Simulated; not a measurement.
# C$_{2}$H$_{6}$Cl$_{2}$Ga: nudged elastic band

- system: C$_{2}$H$_{6}$Cl$_{2}$Ga, multiplicity 2
- method: UKS PBE/def2-SVP

One setting was made poor on purpose. It belongs to a series of runs on one base structure; here: band between the two ends.

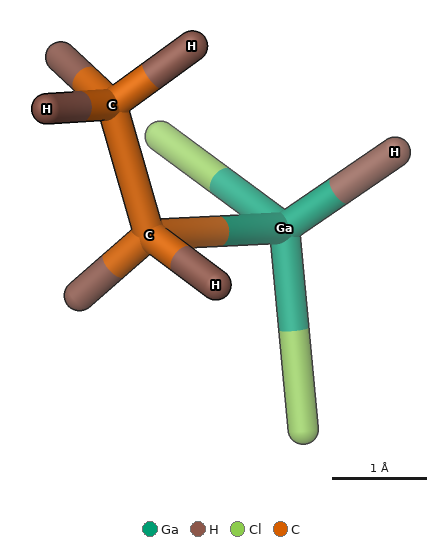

Figure 1. The starting structure (stick view, seen at a tilt). Sticks mark near contacts. Bond lengths as drawn: Cl–Ga 2.18 to 2.19 Å, C–C 1.49 Å, C–Ga 2.33 Å, C–H 1.10 to 1.12 Å and Ga–H 1.57 Å.

## Input
```yaml
crystal:
  periodic: [false, false, false]
  atoms:
    - { symbol: Ga, position_ang: [0.206573, 0.145586, 0.449084] }
    - { symbol: H, position_ang: [0.37382, 1.701499, 0.276595] }
    - { symbol: Cl, position_ang: [1.537469, -1.217518, -0.627317] }
    - { symbol: C, position_ang: [-1.7209, -0.158116, -0.822389] }
    - { symbol: H, position_ang: [-1.8258, -1.23045, -0.578767] }
    - { symbol: H, position_ang: [-2.340721, 0.514804, -0.202001] }
    - { symbol: C, position_ang: [-1.44218, 0.226733, -2.233818] }
    - { symbol: H, position_ang: [-2.372842, 0.077288, -2.836852] }
    - { symbol: H, position_ang: [-1.166621, 1.294862, -2.340947] }
    - { symbol: H, position_ang: [-0.654265, -0.401218, -2.693076] }
    - { symbol: Cl, position_ang: [-0.515033, -0.675067, 2.339787] }
magnetization:
  spin_polarized: true
  initial_magnetization: 1
basis:
  gaussian: { orbitals: def2-SVP }
hamiltonian:
  xc: pbe
neb:
  order_check: false
  images: 7
  f_tol: 0.03
  max_iterations: 60
  initial_path: linear
  final_atoms:
    - { symbol: Ga, position_ang: [0.20553694, 0.62616535, -0.13557056] }
    - { symbol: H, position_ang: [0.31405734, 0.37408789, 2.3504307] }
    - { symbol: Cl, position_ang: [1.88586285, -0.44597656, -1.10118445] }
    - { symbol: C, position_ang: [-1.63222825, 0.28006867, -0.97093104] }
    - { symbol: H, position_ang: [-1.99960816, -0.5763272, -0.36508847] }
    - { symbol: H, position_ang: [-2.26492716, 1.15789339, -0.73043159] }
    - { symbol: C, position_ang: [-1.56263631, -0.02950701, -2.46223717] }
    - { symbol: H, position_ang: [-2.56731805, -0.30314156, -2.85446114] }
    - { symbol: H, position_ang: [-1.21079009, 0.83982978, -3.05413313] }
    - { symbol: H, position_ang: [-0.87874966, -0.87379836, -2.67972755] }
    - { symbol: Cl, position_ang: [-0.20969946, -0.77089141, 2.7336334] }
```

Command:
```bash
dft run input.yaml --threads 4 --pin off --max-ram 5120MiB --backend cpu --events-out ev --progress --plain --runs-dir out
```

## What the program printed
```
Engine: dft, aarch64-unknown-linux-gnu
Functional definition: PBE
  parameter kappa = 0.804
  parameter beta = 0.06672455060314922
  exchange = pbe_x(kappa = kappa, mu = beta*pi^2/3)
  correlation = pbe_c(beta = beta)
1409 factors; their error is unknown
mean field evaluation 1: about -79542.9834 eV, gradient 5.1e1 eV
mean field evaluation 2: about -79423.8137 eV, gradient 1.2e2 eV
mean field evaluation 4: about -79558.3053 eV, gradient 1.1e1 eV
mean field evaluation 8: about -79559.2854 eV, gradient 2.4e-1 eV
mean field evaluation 16: about -79559.2211 eV, gradient 1.5e-3 eV
mean field evaluation 32: about -79558.7715 eV, gradient 7.3e0 eV
mean field -79559.22107935 eV, -2923.7474474892 hartree, gradient 1.3e-5 eV, S^2 0.752600; 3 other end points of the search recorded, 0 dependent functions left out
the calculation of the forces begins
reference -79559.22112082 eV, -2923.7474490132 hartree; 42, 41 occupied and 84, 85 virtual orbitals, 1409 factors
1409 factors; their error is unknown
mean field -79558.61835079 eV, -2923.7252976232 hartree, gradient 1.8e-5 eV, S^2 0.752386; 0 other end points of the search recorded, 0 dependent functions left out
[... from here on the field's lines of each further geometry are left out, up to the last ...]
NEB iter   1: max|band force component| = 9.905e0 eV/Å  barrier→ = 2.5335 eV  barrier← = 1.9308 eV  Δτ_max = 0.2000 Å  (727 SCF iters)
NEB iter   2: max|band force component| = 4.274e0 eV/Å  barrier→ = 1.1088 eV  barrier← = 0.5061 eV  Δτ_max = 0.2000 Å  (269 SCF iters)
NEB iter   3: max|band force component| = 1.789e0 eV/Å  barrier→ = 0.8079 eV  barrier← = 0.2052 eV  Δτ_max = 0.2000 Å  (252 SCF iters)
NEB iter   4: max|band force component| = 9.551e-1 eV/Å  barrier→ = 0.7665 eV  barrier← = 0.1638 eV  Δτ_max = 0.1037 Å  (233 SCF iters)
NEB iter   5: max|band force component| = 4.606e-1 eV/Å  barrier→ = 0.7497 eV  barrier← = 0.1470 eV  CI = image 6  Δτ_max = 0.1979 Å  (233 SCF iters)
NEB iter   6: max|band force component| = 4.422e-1 eV/Å  barrier→ = 0.7739 eV  barrier← = 0.1712 eV  CI = image 6  Δτ_max = 0.0912 Å  (239 SCF iters)
NEB iter   7: max|band force component| = 1.514e-1 eV/Å  barrier→ = 0.7738 eV  barrier← = 0.1710 eV  CI = image 6  Δτ_max = 0.0691 Å  (237 SCF iters)
NEB iter   8: max|band force component| = 1.156e-1 eV/Å  barrier→ = 0.7733 eV  barrier← = 0.1705 eV  CI = image 6  Δτ_max = 0.0213 Å  (237 SCF iters)
NEB iter   9: max|band force component| = 6.306e-2 eV/Å  barrier→ = 0.7730 eV  barrier← = 0.1703 eV  CI = image 6  Δτ_max = 0.0256 Å  (225 SCF iters)
the calculation of the forces begins
reference -79558.61284812 eV, -2923.7250954038 hartree; 42, 41 occupied and 84, 85 virtual orbitals, 1409 factors
1409 factors; their error is unknown
mean field evaluation 992: about -79558.4481 eV, gradient 3.1e-2 eV
mean field -79558.44815317 eV, -2923.7190429758 hartree, gradient 2.6e-5 eV, S^2 0.751210; 1 other end points of the search recorded, 0 dependent functions left out
the calculation of the forces begins
reference -79558.44819331 eV, -2923.7190444512 hartree; 42, 41 occupied and 84, 85 virtual orbitals, 1409 factors
NEB iter  10: max|band force component| = 2.862e-2 eV/Å  barrier→ = 0.7729 eV  barrier← = 0.1702 eV  CI = image 6  Δτ_max = 0.0000 Å  (639 SCF iters)
```

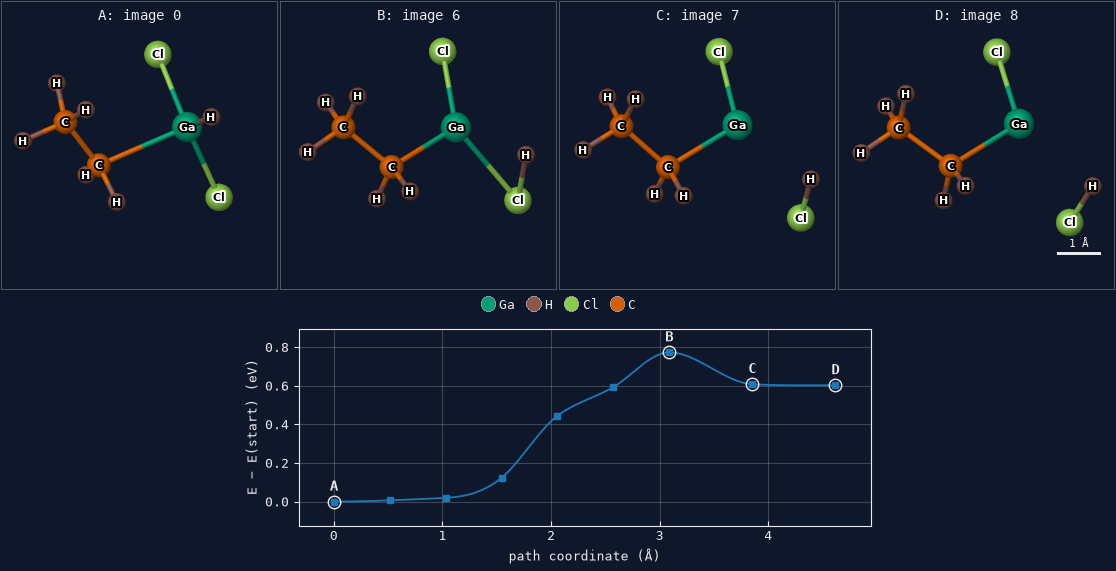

Figure 2. Images of the last band (counted from 0; ball-and-stick, seen at a tilt) above the energy along the path; the line is a cubic interpolation that uses the forces. The highest image is number 6, 0.773 eV above the start and 0.170 eV above the end (the climbing image); the end lies 0.603 eV above the start. The path is 4.62 Å long. The band converged in 10 iterations.

```
Total energy: -79558.44819331 eV, -2923.7190444512 hartree
Atom 0 at     0.095104     0.341504     0.020563 Å, force     0.001724    -0.003801    -0.005077 eV/Å
Atom 1 at     0.282289     1.051028     1.635722 Å, force     0.002904     0.004118     0.000986 eV/Å
Atom 2 at     1.965799    -0.472835    -0.759353 Å, force    -0.001710     0.000120     0.000529 eV/Å
Atom 3 at    -1.654701     0.033978    -0.888077 Å, force    -0.007621    -0.001120     0.000562 eV/Å
Atom 4 at    -2.027041    -0.902941    -0.419332 Å, force     0.003344    -0.000165    -0.002448 eV/Å
Atom 5 at    -2.335209     0.848094    -0.564927 Å, force     0.002510    -0.001053    -0.000121 eV/Å
Atom 6 at    -1.553220    -0.079570    -2.409275 Å, force     0.002292     0.001993     0.009707 eV/Å
Atom 7 at    -2.544753    -0.313058    -2.853067 Å, force    -0.001266    -0.000394    -0.003609 eV/Å
Atom 8 at    -1.202571     0.863485    -2.875637 Å, force    -0.001098     0.001605    -0.002988 eV/Å
Atom 9 at    -0.853879    -0.880791    -2.721797 Å, force     0.000881    -0.000555    -0.001620 eV/Å
Atom 10 at    -0.092318    -0.210489     2.565478 Å, force    -0.001960    -0.000748     0.004078 eV/Å
Dipole moment:    -0.481787     0.200675    -0.249384 e Å
this run last wrote the band of iteration 10 to [file]
```

## The last band as extended XYZ (Å, eV, eV/Å)
```
11
Properties=species:S:1:pos:R:3:forces:R:3 image=0 energy=-79559.22108
Ga    0.2066    0.1456    0.4491    0.0035   0.0025   0.0045
H     0.3738    1.7015    0.2766   -0.0017  -0.0076  -0.0037
Cl    1.5375   -1.2175   -0.6273    0.0014  -0.0005  -0.0149
C    -1.7209   -0.1581   -0.8224    0.0215  -0.0024  -0.0058
H    -1.8258   -1.2305   -0.5788   -0.0003   0.0026  -0.0024
H    -2.3407    0.5148   -0.2020   -0.0023  -0.0040  -0.0024
C    -1.4422    0.2267   -2.2338   -0.0204   0.0045   0.0172
H    -2.3728    0.0773   -2.8369    0.0083   0.0033  -0.0104
H    -1.1666    1.2949   -2.3409   -0.0040   0.0075   0.0024
H    -0.6543   -0.4012   -2.6931    0.0032  -0.0123   0.0038
Cl   -0.5150   -0.6751    2.3398   -0.0090   0.0064   0.0116
11
Properties=species:S:1:pos:R:3:forces:R:3 image=1 energy=-79559.21413
Ga    0.2034    0.1787    0.4692    0.0033  -0.0014   0.0014
H     0.2895    1.7499    0.4306    0.0009   0.0003  -0.0093
Cl    1.6058   -1.0121   -0.7153   -0.0033  -0.0068   0.0007
C    -1.7333   -0.0943   -0.8123   -0.0004  -0.0048   0.0005
H    -1.9134   -1.1290   -0.4702    0.0038  -0.0048  -0.0036
H    -2.3016    0.6749   -0.2580   -0.0020  -0.0059   0.0024
C    -1.4372    0.1414   -2.2518    0.0013   0.0020   0.0022
H    -2.3830    0.0232   -2.8381   -0.0002   0.0020   0.0000
H    -1.0725    1.1687   -2.4533   -0.0023   0.0053   0.0043
H    -0.7095   -0.5889   -2.6550    0.0026   0.0058  -0.0017
Cl   -0.4688   -0.8341    2.2846   -0.0037   0.0084   0.0030
11
Properties=species:S:1:pos:R:3:forces:R:3 image=2 energy=-79559.20113
Ga    0.2093    0.2073    0.4974    0.0031   0.0127   0.0016
H     0.2208    1.7770    0.6143    0.0013   0.0009  -0.0205
Cl    1.6717   -0.7956   -0.7833   -0.0093  -0.0107   0.0052
C    -1.7365   -0.0256   -0.8143   -0.0074  -0.0107   0.0080
H    -1.9793   -1.0107   -0.3771    0.0087   0.0031  -0.0061
H    -2.2453    0.8283   -0.3304    0.0014  -0.0148   0.0040
C    -1.4461    0.0581   -2.2714   -0.0028   0.0059   0.0028
H    -2.4082   -0.0585   -2.8314    0.0047   0.0039  -0.0028
H    -1.0274    1.0388   -2.5745    0.0015   0.0003   0.0140
H    -0.7695   -0.7475   -2.6151    0.0031   0.0066   0.0040
Cl   -0.4100   -0.9931    2.2161   -0.0044   0.0028  -0.0103
11
Properties=species:S:1:pos:R:3:forces:R:3 image=3 energy=-79559.09763
Ga    0.1756    0.1701    0.4878    0.1340   0.1294   0.2216
H     0.1767    1.6910    0.9013   -0.0818   0.1973  -0.2739
Cl    1.7818   -0.6203   -0.7690   -0.1120  -0.0591  -0.0658
C    -1.7151    0.0334   -0.8513   -0.0463  -0.0282  -0.0099
H    -2.0460   -0.9082   -0.3741    0.0711  -0.0279   0.0490
H    -2.2112    0.9316   -0.4413    0.0484   0.0184   0.0524
C    -1.4746    0.0035   -2.3235    0.0292   0.0047   0.0415
H    -2.4641   -0.1563   -2.8233    0.0248   0.0095  -0.0068
H    -1.0740    0.9552   -2.7246    0.0240   0.0101   0.0419
H    -0.8190   -0.8287   -2.6440    0.0165  -0.0106   0.0391
Cl   -0.2507   -0.9931    2.2923   -0.1079  -0.2437  -0.0890
11
Properties=species:S:1:pos:R:3:forces:R:3 image=4 energy=-79558.77672
Ga    0.0543    0.0929    0.3045    0.0005  -0.0281   0.1092
H     0.2266    1.5151    1.1317   -0.0811   0.2191  -0.2666
Cl    1.8927   -0.5220   -0.7147   -0.0454  -0.0315  -0.0126
C    -1.6663    0.0386   -0.8400    0.0031   0.0009   0.0207
H    -2.0947   -0.8968   -0.4185    0.0147  -0.0069   0.0276
H    -2.2756    0.8947   -0.4921    0.0146   0.0168   0.0300
C    -1.4941   -0.0139   -2.3456    0.0294   0.0072   0.0390
H    -2.4867   -0.1977   -2.8222    0.0289   0.0188   0.0214
H    -1.1133    0.9361   -2.7708    0.0318   0.0132   0.0375
H    -0.8225   -0.8298   -2.6779    0.0220   0.0009   0.0368
Cl   -0.1408   -0.7389    2.3759   -0.0185  -0.2103  -0.0430
11
Properties=species:S:1:pos:R:3:forces:R:3 image=5 energy=-79558.62799
Ga    0.0431    0.1426    0.1721   -0.0352  -0.1267   0.1028
H     0.3026    1.2945    1.4299    0.0173   0.2004  -0.1619
Cl    1.9536   -0.4373   -0.7053   -0.0097   0.0301   0.0377
C    -1.6558    0.0246   -0.8605    0.0026  -0.0129   0.0307
H    -2.0919   -0.9111   -0.4460   -0.0421   0.0005  -0.0059
H    -2.3133    0.8530   -0.5265    0.0117   0.0070   0.0186
C    -1.5293   -0.0410   -2.3829    0.0121   0.0063   0.0133
H    -2.5185   -0.2515   -2.8455    0.0177   0.0144   0.0133
H    -1.1659    0.9114   -2.8189    0.0207   0.0046   0.0283
H    -0.8370   -0.8401   -2.7159    0.0104   0.0037   0.0168
Cl   -0.1082   -0.4668    2.4298   -0.0055  -0.1274  -0.0938
11
Properties=species:S:1:pos:R:3:forces:R:3 image=6 energy=-79558.44815
Ga    0.0951    0.3415    0.0206    0.0017  -0.0038  -0.0051
H     0.2823    1.0510    1.6357    0.0029   0.0041   0.0010
Cl    1.9658   -0.4728   -0.7594   -0.0017   0.0001   0.0005
C    -1.6547    0.0340   -0.8881   -0.0076  -0.0011   0.0006
H    -2.0270   -0.9029   -0.4193    0.0033  -0.0002  -0.0024
H    -2.3352    0.8481   -0.5649    0.0025  -0.0011  -0.0001
C    -1.5532   -0.0796   -2.4093    0.0023   0.0020   0.0097
H    -2.5448   -0.3131   -2.8531   -0.0013  -0.0004  -0.0036
H    -1.2026    0.8635   -2.8756   -0.0011   0.0016  -0.0030
H    -0.8539   -0.8808   -2.7218    0.0009  -0.0006  -0.0016
Cl   -0.0923   -0.2105    2.5655   -0.0020  -0.0007   0.0041
11
Properties=species:S:1:pos:R:3:forces:R:3 image=7 energy=-79558.61281
Ga    0.1754    0.5844   -0.1750    0.0048   0.0124  -0.0140
H     0.2987    0.8620    2.0864   -0.0002  -0.0131   0.0312
Cl    1.9091   -0.5283   -0.9751   -0.0031  -0.0063  -0.0127
C    -1.6415    0.0774   -0.9557    0.0036   0.0046  -0.0029
H    -1.8880   -0.8602   -0.4116    0.0088   0.0031   0.0007
H    -2.3594    0.8576   -0.6327   -0.0042   0.0018  -0.0052
C    -1.5860   -0.1081   -2.4686   -0.0026  -0.0013  -0.0048
H    -2.5743   -0.4317   -2.8634   -0.0016  -0.0063  -0.0002
H    -1.3218    0.8318   -2.9955   -0.0061  -0.0012  -0.0089
H    -0.8422   -0.8747   -2.7648    0.0016  -0.0001  -0.0035
Cl   -0.0904   -0.1318    2.8862   -0.0010   0.0065   0.0203
11
Properties=species:S:1:pos:R:3:forces:R:3 image=8 energy=-79558.61835
Ga    0.1757    0.7423   -0.2007   -0.0053   0.0101  -0.0009
H     0.3390    0.6712    2.2941    0.0039   0.0091  -0.0013
Cl    1.9059   -0.2868   -1.1241    0.0030  -0.0043  -0.0027
C    -1.6490    0.2241   -0.9734    0.0043  -0.0069  -0.0060
H    -1.9512   -0.6094   -0.3031   -0.0023  -0.0045   0.0039
H    -2.3327    1.0751   -0.7810   -0.0013   0.0082   0.0031
C    -1.5830   -0.1835   -2.4411   -0.0035   0.0009   0.0039
H    -2.5741   -0.5463   -2.7935   -0.0004   0.0004  -0.0006
H    -1.2969    0.6629   -3.0981    0.0001   0.0042  -0.0030
H    -0.8499   -0.9963   -2.6139    0.0054  -0.0062  -0.0011
Cl   -0.1043   -0.4750    2.7652   -0.0038  -0.0109   0.0047
```

## Summary

- outcome: converged
- highest image above the start: 0.773 eV
- highest image above the end: 0.170 eV
- hardware: 4 threads of Arm Neoverse V2, 24 GiB of memory available, shared host
- wall time: 2.9 min (CPU time 11 min)
- peak memory: 0.26 GiB

## Notes

A deliberately poor setting: straight start. Whether the highest image is a saddle point, and of what order, was not checked.
